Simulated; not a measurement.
# Sn3Pd: candidate structures

Which of 2 starting structures gives the lowest energy for Sn3Pd? Each is relaxed alike.

Computed with an electronic-structure code (DFT PBE, scalar-relativistic, plane waves, PAW, unless a step's input says otherwise).

### Step 1. Starting point

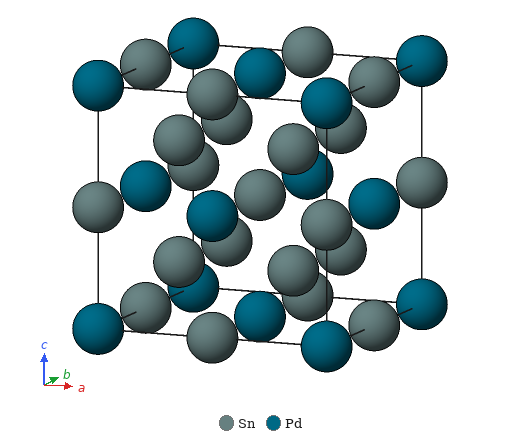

Start, viewed slightly off an axis; tin teal, palladium blue. Atoms on the faces are drawn again on the opposite ones. The cell drawn here is the conventional one.

Structure file:

```
CELL_PARAMETERS angstrom
0.00000 3.66553 3.66553
3.66553 0.00000 3.66553
3.66553 3.66553 0.00000
ATOMIC_POSITIONS crystal
Sn 0.50000 0.50000 0.50000
Sn 0.25000 0.25000 0.25000
Sn 0.75000 0.75000 0.75000
Pd 0.00000 0.00000 0.00000
```

This is candidate A: BiF3 (D0_3) type (Fm-3m, No. 225).

### Step 2. Probe: one point at the start (candidate A)

File input.yaml:

```yaml
crystal:
  lattice:
    - [0.0, 3.6655281354, 3.6655281354]
    - [3.6655281354, 0.0, 3.6655281354]
    - [3.6655281354, 3.6655281354, 0.0]
  atoms:
    - { symbol: Sn, position: [0.5, 0.5, 0.5] }
    - { symbol: Sn, position: [0.25, 0.25, 0.25] }
    - { symbol: Sn, position: [0.75, 0.75, 0.75] }
    - { symbol: Pd, position: [0.0, 0.0, 0.0] }
basis:
  ecutwfc: 420
kpoints:
  mp_grid: { grid: [4, 4, 4] }
hamiltonian:
  xc: pbe
scf:
  occupations: { method: gaussian, width: 0.1 }
  lower_state_search: "off"
output:
  forces: true
  stress: true
  eigenvalues: true
```

Command:

```
dft run input.yaml --threads 1 --pin off --max-ram 2560MiB --backend cpu --events-out ev --progress --plain --runs-dir out
```

Standard output, cut to the lines that bear on the results:

```text
[...]
SCF converged after 6 iterations
Free energy (F): -25045.317269 eV
[...]
E sigma→0 (E₀):  -25045.301197 eV
Entropy (-TS):   -0.032145 eV (-8.036 meV/atom)
Fermi energy:    11.865599 eV
[...]
--- Forces (eV/Å), atoms counted from 1 ---
  atom   1  Sn     0.00000000    -0.00000000    -0.00000000
  atom   2  Sn    -0.00000000     0.00000000     0.00000000
  atom   3  Sn    -0.00000000     0.00000000    -0.00000000
  atom   4  Pd    -0.00000000    -0.00000000     0.00000000
[...]
--- Stress (GPa, compression-positive) ---
       -1.997761      -0.000000       0.000000
        0.000000      -1.997761      -0.000000
        0.000000       0.000000      -1.997761
  P = ⅓ Tr σ = -1.9978 GPa (-19.978 kbar)
--- Band table (eV; the first three rows and the last of 8) ---
[...]
```

It took 2 s on 1 thread of Arm Neoverse V1, shared host; peak memory 0.34 GiB.

From the probe: pressure -2.0 GPa, largest force 0.00 eV/Å, gap on this mesh none (metal). The gap decides the next run's mesh: 12×12×12 points.

### Step 3. Relaxing cell and atoms (candidate A)

Edit input.yaml of step 2 so:

```diff
@@ -13,3 +13,3 @@
 kpoints:
-  mp_grid: { grid: [4, 4, 4] }
+  mp_grid: { grid: [12, 12, 12] }
 hamiltonian:
@@ -18,3 +18,2 @@
   occupations: { method: gaussian, width: 0.1 }
-  lower_state_search: "off"
 output:
@@ -23 +22,6 @@
   eigenvalues: true
+relax:
+  adjacent_minimum: "off"
+  f_tol: 0.01
+  max_steps: 80
+  cell: { stress_tol: 0.05 }
```

Command:

```
dft run input.yaml --threads 1 --pin off --max-ram 2560MiB --backend cpu --events-out ev --progress --plain --runs-dir out
```

Standard output:

```text
Warning: RAYON_NUM_THREADS=1 ignored (pool sized by the plan → 1); use --threads N
Engine: dft, aarch64-unknown-linux-gnu
Pseudopotentials: kind: paw
Pseudopotential: Sn, paw, valence charge 14, recommended cutoff 420 eV (normal), Sn.paw
Pseudopotential: Pd, paw, valence charge 18, recommended cutoff 420 eV (normal), Pd.paw
Functional definition: PBE
  parameter kappa = 0.804
  parameter beta = 0.06672455060314922
  exchange = pbe_x(kappa = kappa, mu = beta*pi^2/3)
  correlation = pbe_c(beta = beta)
Crystal: 4 atoms, lattice volume = 98.501 Å³
Basis set: ecut = 420 eV, 1917 PW (Γ), exchange–correlation on 72×72×72 points (8 copies of the dense FFT grid, shifted against one another)
Bands: 36, of which v1, the nominal top of the filled ones, is band 30 counted from 1 (29 counted from 0)
Symmetry: 48 space group operations
Space group: Fm-3m (ITA 225), of the structure as read, at distance tolerance 4.6e-5 Å
k-points: 72 of 1728
Non-local potential: Sn, projectors of the file, l = 0: 2, l = 1: 2, l = 2: 2, l = 3: 2
Non-local potential: Pd, projectors of the file, l = 0: 2, l = 1: 2, l = 2: 2, l = 3: 1
PAW form: soft (Blöchl's): semilocal exchange-correlation on the pseudo side does not see the compensation charge
PAW one-centre angular grid: Sn, 590 points (default); XC on 64 Gauss nodes
PAW one-centre angular grid: Pd, 590 points (default); XC on 64 Gauss nodes
Initial density: superposition of atomic densities (neutral atoms: chi_scale 0, normalization atom), corrected by the library's trained network
Initial wavefunctions: pseudopotential atomic-orbital guess
Functional: x = pbe(κ = 0.804, μ = 0.2195149727645171), c = pbe(β = 0.06672455060314922)
SCF iter   1: F=—  HF=-25045.497342 eV  |F-HF|=—  |Δ(HF+E_count)|=         —  Δρ=1.58e-3  dr2=2.99e-3  ethr=1.77e-3  ⟨swp⟩=6.1  Hψ=10535  notcnv=0
preconditioner: auto → Kerker (q_TF=auto, 2.512 Å⁻¹)  [metal: Δε(μ)=0.021 eV  Ē_g=16.704 eV  σ=0.100 eV  W_gap=0.12  n_scr=26 (ndim 8)  ℏωp=27.0 eV  f_vac=0.000  D(μ)=1.60/eV (n_scr^D=14)]
SCF iter   2: F=—  HF=-25045.497503 eV  |F-HF|=—  |Δ(HF+E_count)|=   1.61e-4  Δρ=9.35e-4  dr2=1.21e-3  ethr=4.98e-6  ⟨swp⟩=2.2  Hψ=4183  notcnv=0
SCF iter   3: F=—  HF=-25045.497431 eV  |F-HF|=—  |Δ(HF+E_count)|=   7.20e-5  Δρ=3.51e-4  dr2=1.87e-4  ethr=2.01e-6  ⟨swp⟩=2.0  Hψ=2893  notcnv=0
SCF iter   4: F=—  HF=-25045.497390 eV  |F-HF|=—  |Δ(HF+E_count)|=   4.10e-5  Δρ=8.44e-5  dr2=9.92e-6  ethr=3.12e-7  ⟨swp⟩=2.0  Hψ=3256  notcnv=0
SCF iter   5: F=—  HF=-25045.497389 eV  |F-HF|=—  |Δ(HF+E_count)|=   1.41e-6  Δρ=1.58e-5  dr2=2.83e-7  ethr=1.65e-8  ⟨swp⟩=2.0  Hψ=4384  notcnv=0
SCF iter   6: F=-25045.497389 eV  HF=-25045.497389 eV  |F-HF|=1.34e-8  |Δ(HF+E_count)|=   1.19e-7  Δρ=5.51e-6  dr2=3.85e-8  ethr=1.67e-10  ⟨swp⟩=8.7  Hψ=11440  notcnv=0
SCF 1 converged in 6 iterations: F = -25045.497389 eV  dr2 = 3.85e-8
relax step   1: F+E_penalty+E_count = -25045.49738864 eV  Δ(F+E_penalty+E_count) = +0.000e0 eV  max|allowed force component| = 1.735e-17 eV/Å  Δτ_max = 0.0000 Å  P = -2.228 GPa  Ω = 98.501 Å³  (6 SCF iters, dr2 threshold 1.00e-7 eV, accepted)
Crystal: 4 atoms, lattice volume = 93.219 Å³
Basis set: ecut = 420 eV, 1837 PW (Γ), exchange–correlation on 72×72×72 points (8 copies of the dense FFT grid, shifted against one another)
Initial density: handed on by an earlier stage of this run
Initial wavefunctions: those handed on with the density
iter 1 solved again at ethr=2.09e-4 eV; its pass at ethr=3.10e-3 eV (dr2=1.25e-1 eV) is discarded
SCF iter   1: F=—  HF=-25045.537881 eV  |F-HF|=—  |Δ(HF+E_count)|=         —  Δρ=8.32e-3  dr2=1.28e-1  ethr=2.09e-4  ⟨swp⟩=1.0  Hψ=12433  notcnv=0
preconditioner: auto → Kerker (q_TF=auto, 2.535 Å⁻¹)  [metal: Δε(μ)=0.008 eV  Ē_g=16.892 eV  σ=0.100 eV  W_gap=0.05  n_scr=26 (ndim 8)  ℏωp=27.7 eV  f_vac=0.000  D(μ)=1.89/eV (n_scr^D=14)]
SCF iter   2: F=—  HF=-25045.524532 eV  |F-HF|=—  |Δ(HF+E_count)|=   1.33e-2  Δρ=3.69e-3  dr2=3.16e-2  ethr=2.09e-4  ⟨swp⟩=1.1  Hψ=2604  notcnv=0
SCF iter   3: F=—  HF=-25045.519784 eV  |F-HF|=—  |Δ(HF+E_count)|=   4.75e-3  Δρ=9.14e-4  dr2=2.40e-3  ethr=5.27e-5  ⟨swp⟩=1.6  Hψ=2676  notcnv=0
SCF iter   4: F=—  HF=-25045.519367 eV  |F-HF|=—  |Δ(HF+E_count)|=   4.17e-4  Δρ=2.06e-4  dr2=4.30e-5  ethr=4.01e-6  ⟨swp⟩=2.0  Hψ=3125  notcnv=0
SCF iter   5: F=—  HF=-25045.519363 eV  |F-HF|=—  |Δ(HF+E_count)|=   3.66e-6  Δρ=4.09e-5  dr2=2.06e-6  ethr=7.17e-8  ⟨swp⟩=2.0  Hψ=3385  notcnv=0
SCF iter   6: F=-25045.519363 eV  HF=-25045.519363 eV  |F-HF|=5.98e-8  |Δ(HF+E_count)|=   1.41e-7  Δρ=9.65e-6  dr2=8.51e-8  ethr=6.67e-10  ⟨swp⟩=7.1  Hψ=11581  notcnv=0
SCF 2 converged in 6 iterations: F = -25045.519363 eV  dr2 = 8.51e-8
relax step   2: F+E_penalty+E_count = -25045.51936339 eV  Δ(F+E_penalty+E_count) = -2.197e-2 eV  max|allowed force component| = 1.064e-16 eV/Å  Δτ_max = 0.0000 Å  P = +1.158 GPa  Ω = 93.219 Å³  energy of the carried Pulay correction = +1.253e-3 eV  (6 SCF iters, dr2 threshold 4.00e-7 eV, accepted)
Crystal: 4 atoms, lattice volume = 94.960 Å³
iter 1 solved again at ethr=2.22e-5 eV; its pass at ethr=3.10e-3 eV (dr2=1.33e-2 eV) is discarded
SCF iter   1: F=—  HF=-25045.526818 eV  |F-HF|=—  |Δ(HF+E_count)|=         —  Δρ=2.73e-3  dr2=1.42e-2  ethr=2.22e-5  ⟨swp⟩=2.0  Hψ=13314  notcnv=0
preconditioner: auto → Kerker (q_TF=auto, 2.527 Å⁻¹)  [metal: Δε(μ)=0.026 eV  Ē_g=16.833 eV  σ=0.100 eV  W_gap=0.14  n_scr=26 (ndim 8)  ℏωp=27.5 eV  f_vac=0.000  D(μ)=1.66/eV (n_scr^D=14)]
SCF iter   2: F=—  HF=-25045.525211 eV  |F-HF|=—  |Δ(HF+E_count)|=   1.61e-3  Δρ=1.20e-3  dr2=3.46e-3  ethr=2.22e-5  ⟨swp⟩=1.2  Hψ=2613  notcnv=0
SCF iter   3: F=—  HF=-25045.524687 eV  |F-HF|=—  |Δ(HF+E_count)|=   5.24e-4  Δρ=2.81e-4  dr2=2.02e-4  ethr=5.77e-6  ⟨swp⟩=1.9  Hψ=2771  notcnv=0
SCF iter   4: F=—  HF=-25045.524649 eV  |F-HF|=—  |Δ(HF+E_count)|=   3.81e-5  Δρ=5.28e-5  dr2=4.28e-6  ethr=3.36e-7  ⟨swp⟩=2.0  Hψ=3225  notcnv=0
iter 5 did not close the SCF: its close was put off for the readings that it lacked (scf_convergence_deferred on its scf_iter line)
SCF iter   5: F=-25045.524649 eV  HF=-25045.524649 eV  |F-HF|=6.08e-8  |Δ(HF+E_count)|=   2.94e-7  Δρ=1.23e-5  dr2=1.98e-7  ethr=7.13e-9  ⟨swp⟩=2.0  Hψ=3297  notcnv=0
SCF iter   6: F=-25045.524649 eV  HF=-25045.524649 eV  |F-HF|=4.34e-9  |Δ(HF+E_count)|=   7.36e-9  Δρ=3.45e-6  dr2=6.72e-9  ethr=3.30e-10  ⟨swp⟩=3.4  Hψ=10444  notcnv=0
SCF 3 converged in 6 iterations: F = -25045.524649 eV  dr2 = 6.72e-9
relax step   3: F+E_penalty+E_count = -25045.52464863 eV  Δ(F+E_penalty+E_count) = -5.285e-3 eV  max|allowed force component| = 7.170e-17 eV/Å  Δτ_max = 0.0000 Å  P = -0.085 GPa  Ω = 94.960 Å³  energy of the carried Pulay correction = +8.324e-4 eV  (6 SCF iters, dr2 threshold 4.00e-7 eV, accepted)
Crystal: 4 atoms, lattice volume = 94.839 Å³
iter 1 solved again at ethr=9.89e-8 eV; its pass at ethr=3.10e-3 eV (dr2=5.93e-5 eV) is discarded
SCF iter   1: F=—  HF=-25045.524720 eV  |F-HF|=—  |Δ(HF+E_count)|=         —  Δρ=1.90e-4  dr2=6.80e-5  ethr=9.89e-8  ⟨swp⟩=2.1  Hψ=11710  notcnv=0
preconditioner: auto → Kerker (q_TF=auto, 2.528 Å⁻¹)  [metal: Δε(μ)=0.022 eV  Ē_g=16.833 eV  σ=0.100 eV  W_gap=0.12  n_scr=26 (ndim 8)  ℏωp=27.5 eV  f_vac=0.000  D(μ)=1.71/eV (n_scr^D=14)]
SCF iter   2: F=—  HF=-25045.524722 eV  |F-HF|=—  |Δ(HF+E_count)|=   1.15e-6  Δρ=8.23e-5  dr2=1.62e-5  ethr=9.89e-8  ⟨swp⟩=1.3  Hψ=2619  notcnv=0
SCF iter   3: F=—  HF=-25045.524711 eV  |F-HF|=—  |Δ(HF+E_count)|=   1.05e-5  Δρ=2.06e-5  dr2=1.20e-6  ethr=2.70e-8  ⟨swp⟩=1.7  Hψ=2684  notcnv=0
SCF iter   4: F=—  HF=-25045.524711 eV  |F-HF|=—  |Δ(HF+E_count)|=   2.06e-7  Δρ=4.88e-6  dr2=2.51e-8  ethr=2.00e-9  ⟨swp⟩=2.0  Hψ=3103  notcnv=0
iter 5 did not close the SCF: its close was put off for the readings that it lacked (scf_convergence_deferred on its scf_iter line)
SCF iter   5: F=-25045.524711 eV  HF=-25045.524711 eV  |F-HF|=9.82e-10  |Δ(HF+E_count)|=   3.30e-9  Δρ=1.10e-6  dr2=1.65e-9  ethr=4.18e-11  ⟨swp⟩=2.0  Hψ=3389  notcnv=0
SCF iter   6: F=-25045.524711 eV  HF=-25045.524711 eV  |F-HF|=7.64e-11  |Δ(HF+E_count)|=  1.82e-11  Δρ=2.96e-7  dr2=9.23e-11  ethr=2.75e-12  ⟨swp⟩=2.3  Hψ=7839  notcnv=0
SCF 4 converged in 6 iterations: F = -25045.524711 eV  dr2 = 9.23e-11
relax step   4: F+E_penalty+E_count = -25045.52471087 eV  Δ(F+E_penalty+E_count) = -6.224e-5 eV  max|allowed force component| = 1.608e-16 eV/Å  Δτ_max = 0.0000 Å  P = -0.003 GPa  Ω = 94.839 Å³  energy of the carried Pulay correction = +8.614e-4 eV  (6 SCF iters, dr2 threshold 1.80e-8 eV, accepted)
Initial wavefunctions: pseudopotential atomic-orbital guess (no wavefunctions were taken with the density)
iter 1 solved again at ethr=8.25e-8 eV; its pass at ethr=3.10e-3 eV (dr2=4.95e-5 eV) is discarded
SCF iter   1: F=—  HF=-25045.523826 eV  |F-HF|=—  |Δ(HF+E_count)|=         —  Δρ=5.33e-5  dr2=4.62e-7  ethr=8.25e-8  ⟨swp⟩=3.4  Hψ=16839  notcnv=0
preconditioner: auto → Kerker (q_TF=auto, 2.528 Å⁻¹)  [metal: Δε(μ)=0.022 eV  Ē_g=16.834 eV  σ=0.100 eV  W_gap=0.12  n_scr=26 (ndim 8)  ℏωp=27.5 eV  f_vac=0.000  D(μ)=1.71/eV (n_scr^D=14)]
SCF iter   2: F=—  HF=-25045.523827 eV  |F-HF|=—  |Δ(HF+E_count)|=   8.65e-7  Δρ=2.66e-5  dr2=1.15e-7  ethr=7.70e-10  ⟨swp⟩=2.0  Hψ=4757  notcnv=0
SCF iter   3: F=—  HF=-25045.523827 eV  |F-HF|=—  |Δ(HF+E_count)|=   1.62e-7  Δρ=5.71e-6  dr2=8.75e-9  ethr=1.92e-10  ⟨swp⟩=2.0  Hψ=4697  notcnv=0
SCF iter   4: F=—  HF=-25045.523827 eV  |F-HF|=—  |Δ(HF+E_count)|=   7.48e-9  Δρ=4.70e-7  dr2=1.43e-10  ethr=1.46e-11  ⟨swp⟩=2.0  Hψ=3395  notcnv=0
iter 5 did not close the SCF: its close was put off for the readings that it lacked (scf_convergence_deferred on its scf_iter line)
SCF iter   5: F=-25045.523827 eV  HF=-25045.523827 eV  |F-HF|=1.82e-11  |Δ(HF+E_count)|=  5.09e-11  Δρ=1.58e-7  dr2=2.88e-11  ethr=1.00e-12  ⟨swp⟩=1.0  Hψ=2592  notcnv=0
SCF iter   6: F=-25045.523827 eV  HF=-25045.523827 eV  |F-HF|=3.64e-12  |Δ(HF+E_count)|=    0.00e0  Δρ=3.50e-8  dr2=8.53e-13  ethr=1.00e-12  ⟨swp⟩=3.9  Hψ=9772  notcnv=0
SCF 5 converged in 6 iterations: F = -25045.523827 eV  dr2 = 8.53e-13
relax step   5: F+E_penalty+E_count = -25045.52382718 eV  Δ(F+E_penalty+E_count) = +8.837e-4 eV  max|allowed force component| = 1.608e-16 eV/Å  Δτ_max = 0.0000 Å  P = -0.000 GPa  Ω = 94.839 Å³  stress off target by 3.37e-4 GPa  SCF on the basis re-selected at this cell (its energy is not comparable with the rows above)  (6 SCF iters)
basis re-selected at this cell: Δ(F+E_penalty+E_count) = +8.837e-4 eV, ΔP = +0.003 GPa vs the last step (what re-selecting the basis moved, of the pressure what is left beyond the Pulay correction that the steps carried, after the strain that the cell walked since its last selection, with what the two solves' SCF thresholds leave and, on support functions, any second-order correction that the steps lacked; it is no measure of the basis error at this ecutwfc). This SCF's stress stands 3.37e-4 GPa from its target on what of the cell is left free (relax.cell.stress_tol is 5.00e-2 GPa) and its largest allowed force component is 1.61e-16 eV/Å (relax.f_tol is 1.00e-2 eV/Å): within both
SCF converged after 6 iterations
Free energy (F): -25045.523827 eV
Harris-Foulkes:  -25045.523827 eV  (|F-HF|=3.64e-12)
Internal energy: -25045.515289 eV  (E = F + TS)
E sigma→0 (E₀):  -25045.519558 eV
Entropy (-TS):   -0.008538 eV (-2.134 meV/atom)
Fermi energy:    12.539220 eV
--- Per-component energies (eV) ---
  E_band       = -442.384195
  E_kinetic    = 1073.143061
  E_local      = -4668.098439  (includes V_loc(G=0)·N_el)
  E_nonlocal   = 120.808793
  E_hartree    = 2461.150130
  E_xc         = -1317.139989
  E_vxc        = -500.212823  (∫ρ·V_xc dr)
  E_paw        = -16156.266470  (= ΣΔE_a)
  E_vpaw       = -1390.325297  (= ΣTr[D̂ρ^β])
  E_aug_tail   = 0.000221  (compensation charges beyond the density's cutoff)
  E_ewald      = -6559.112597
  E_smearing   = -0.008538  (= −TS)
  E_closure    = -0.000000  (closes the sum)
  Σ components = -25045.523827   (vs F -25045.523827, Δ=0.00e0)
--- Forces (eV/Å), atoms counted from 1 ---
  atom   1  Sn     0.00000000    -0.00000000    -0.00000000
  atom   2  Sn    -0.00000000    -0.00000000    -0.00000000
  atom   3  Sn     0.00000000    -0.00000000     0.00000000
  atom   4  Pd    -0.00000000     0.00000000    -0.00000000
  max |Σ_I F_I| component: 3.24e-17 eV/Å
--- Stress (GPa, compression-positive) ---
       -0.000337      -0.000000      -0.000000
       -0.000000      -0.000337      -0.000000
       -0.000000      -0.000000      -0.000337
  P = ⅓ Tr σ = -0.0003 GPa (-0.003 kbar)
--- Band table (eV; the first three rows and the last of 72) ---
  k-point 0: bands = ["-71.4246", "-37.1804", "-37.1804", "-37.1804", "-9.1302", "-9.1302", "-9.1302", "-9.1175", "-9.1175", "-9.0032", "-9.0032", "-9.0032", "-8.9431", "-8.9431", "-8.9079", "-8.9079", "-8.8889", "-8.8889", "-8.8889", "1.4586", "7.9014", "9.0898", "9.0898", "9.0898", "9.5245", "10.1556", "10.1556", "11.5820", "11.5820", "11.5820", "13.1056", "13.1056", "13.1056", "14.4263", "14.4263", "14.4263"]
  k-point 1: bands = ["-71.4246", "-37.1805", "-37.1805", "-37.1805", "-9.1322", "-9.1322", "-9.1313", "-9.1148", "-9.1148", "-9.0016", "-9.0016", "-8.9986", "-8.9436", "-8.9436", "-8.9107", "-8.9107", "-8.8927", "-8.8876", "-8.8876", "1.5195", "7.6018", "9.0940", "9.0940", "9.1015", "9.4649", "10.0950", "10.0950", "11.6319", "11.6319", "11.7722", "13.0408", "13.0636", "13.0636", "14.4559", "14.4559", "14.5145"]
  k-point 2: bands = ["-71.4246", "-37.1805", "-37.1805", "-37.1805", "-9.1375", "-9.1375", "-9.1331", "-9.1069", "-9.1069", "-8.9973", "-8.9973", "-8.9867", "-8.9453", "-8.9453", "-8.9177", "-8.9177", "-8.9033", "-8.8850", "-8.8850", "1.7012", "6.9577", "8.5955", "9.0927", "9.0927", "9.9821", "9.9821", "9.9909", "11.5960", "11.7302", "11.7302", "12.8797", "12.8797", "13.2854", "14.6677", "14.6677", "15.0330"]
  k-point 71: bands = ["-71.4246", "-37.1805", "-37.1805", "-37.1805", "-9.1629", "-9.1404", "-9.1404", "-9.0705", "-9.0510", "-8.9957", "-8.9957", "-8.9806", "-8.9629", "-8.9578", "-8.9367", "-8.9367", "-8.9026", "-8.9026", "-8.8604", "4.4757", "4.7826", "4.7826", "7.5182", "9.8122", "9.8122", "10.0675", "10.2516", "10.5046", "12.2431", "12.2431", "12.4900", "13.8645", "16.2155", "17.1588", "17.4336", "17.4336"]
--- Relaxed structure (4 steps of the walk, 4 accepted, 1 SCFs on fresh bases) ---
  F+E_penalty+E_count = -25045.52382718 eV   max|allowed force component| = 1.608e-16 eV/Å   (the final SCF, on the basis selected at the relaxed cell)
  cell:  # Å, volume = 94.8392 Å³
    - [-1.5445346114764724e-34, 3.6195332871105754, 3.6195332871105754]
    - [3.6195332871105754, -1.1623817809993095e-34, 3.6195332871105754]
    - [3.6195332871105754, 3.6195332871105754, -4.71321913042842e-34]
  atoms:
    - { symbol: Sn, position: [0.49999999999999994, 0.49999999999999994, 0.49999999999999994] }
    - { symbol: Sn, position: [0.24999999999999997, 0.24999999999999997, 0.24999999999999997] }
    - { symbol: Sn, position: [0.7499999999999999, 0.7499999999999999, 0.7499999999999999] }
    - { symbol: Pd, position: [4.658968993804381e-35, 8.893773409611909e-37, -8.257526542616577e-35] }
```

Wall time 76 s (1 thread of Arm Neoverse V1, shared host); peak memory 0.49 GiB.

Relaxation path:

| step | E - E(step 1) (eV/cell) | largest force component (eV/Å) | pressure (GPa) | volume (Å³) |
| --- | --- | --- | --- | --- |
| 1 | 0.0000 | 0.0000 | -2.23 | 98.50 |
| 2 | -0.0220 | 0.0000 | 1.16 | 93.22 |
| 3 | -0.0273 | 0.0000 | -0.08 | 94.96 |
| 4 | -0.0273 | 0.0000 | 0.00 | 94.84 |
| 5 | -0.0264 | 0.0000 | 0.00 | 94.84 |

Step 1 is the start. Step 5 repeats the geometry before it on a plane-wave basis chosen anew for that cell, so its energy need not be comparable with the rows above.

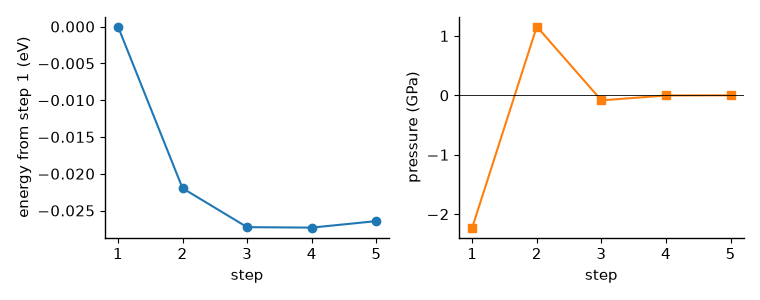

Energy and pressure along the relaxation.

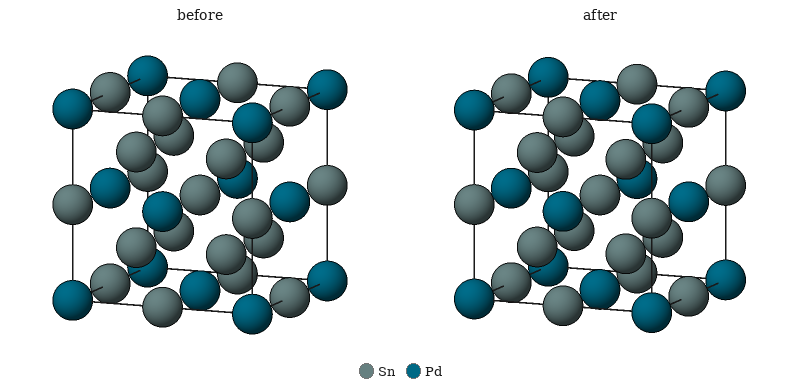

Before and after, at one scale. The change is too small to see at this scale.

Lengths and angles in the start's conventional setting:

|  | before | after | change |
| --- | --- | --- | --- |
| a (Å) | 7.331 | 7.239 | -1.3 % |
| b (Å) | 7.331 | 7.239 | -1.3 % |
| c (Å) | 7.331 | 7.239 | -1.3 % |
| volume (Å³/atom) | 24.63 | 23.71 | -3.7 % |
| shortest distance (Å) | 3.174 | 3.135 | -1.3 % |
| space group (0.01 Å) | Fm-3m | Fm-3m | same |

Forces and stress were held to the start's 48 operations: a distortion of lower symmetry was not tested.

### Step 4. Candidate B: Cu3Au (L1_2) type (Pm-3m, No. 221)

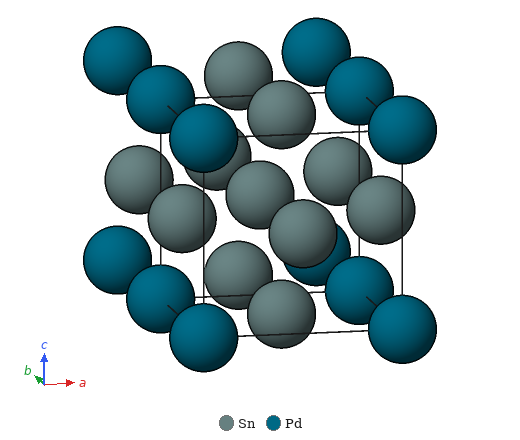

The start of candidate B, seen slightly off an axis (tin teal, palladium blue); 1×2×1 cells, with atoms on the faces drawn twice.

```cif
data_structure
_symmetry_space_group_name_H-M 'Pm-3m'
_symmetry_Int_Tables_number 221
_cell_length_a 4.4997
_cell_length_b 4.4997
_cell_length_c 4.4997
_cell_angle_alpha 90.000
_cell_angle_beta 90.000
_cell_angle_gamma 90.000
_cell_volume 91.11
loop_
_atom_site_label
_atom_site_type_symbol
_atom_site_symmetry_multiplicity
_atom_site_Wyckoff_symbol
_atom_site_fract_x
_atom_site_fract_y
_atom_site_fract_z
_atom_site_occupancy
Sn1 Sn 3 c 0.00000 0.50000 0.50000 1
Pd1 Pd 1 a 0.00000 0.00000 0.00000 1
```

[end of part 1 of 3]
